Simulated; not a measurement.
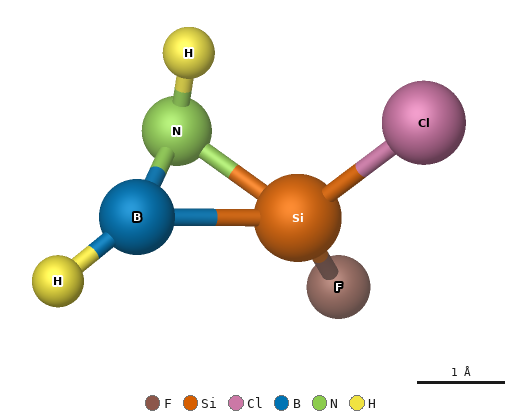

Starting structure of BSiNH₂ClF (coarse preliminary run). A ball-and-stick model, seen at a tilt.

The start comes from a force field.

Theory: RKS PBE-D4/def2-SVP.

Input file:
```yaml
crystal:
  periodic: [false, false, false]
  atoms:
    - {symbol: F, position_ang: [-0.726700, -2.216600, -0.166200]}
    - {symbol: Si, position_ang: [-0.017400, -0.778700, 0.382400]}
    - {symbol: Cl, position_ang: [1.705200, -0.971100, 1.502900]}
    - {symbol: B, position_ang: [-0.686300, 1.039400, -0.058000]}
    - {symbol: N, position_ang: [0.261400, 0.299200, -0.963100]}
    - {symbol: H, position_ang: [-1.679300, 1.781000, 0.034500]}
    - {symbol: H, position_ang: [1.204300, 0.778700, -0.778200]}
basis:
  gaussian: {orbitals: def2-SVP}
hamiltonian: {xc: pbe, dispersion: d4}
relax: {f_tol: 0.03, max_steps: 200}
```

> What does the optimiser find from here?

The energy falls by 163.8 kJ/mol in 8 accepted moves (9 points after the start). Largest force component: 3 eV/Å at the start, 0.029 eV/Å at the end. The line search rejected the trial step at point 7 of the run, counted from 0. The atom that moves furthest after the best rigid fit is H7 (0.74 Å). Largest moves by element: H 0.74 Å, Cl 0.46 Å, N 0.33 Å, F 0.31 Å, B 0.17 Å, Si 0.08 Å. Near-neighbour distances that change, for instance: B4–N5 1.505 → 1.410 Å, Si2–B4 1.987 → 1.921 Å, F1–Si2 1.695 → 1.635 Å, N5–H7 1.074 → 1.029 Å. Bond angles that change, for instance: Si2–N5–H7 106.4° → 152.0°, B4–N5–H7 103.3° → 134.3°, Si2–B4–H6 143.0° → 161.9°. The run took of the order of 60 core-seconds on a shared host.

The structure at the end:

```xyz
7

F    -0.4240   -2.2267   -0.2080
Si   -0.0192   -0.7904    0.4598
Cl    1.4829   -1.2345    1.8099
B    -0.7721    0.9222    0.0238
N     0.3545    0.4819   -0.7002
H    -1.4836    1.8978    0.0280
H     0.9226    0.8815   -1.4590
```

The end point in the same view:

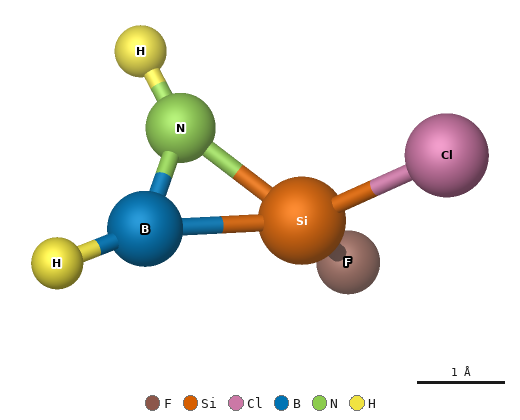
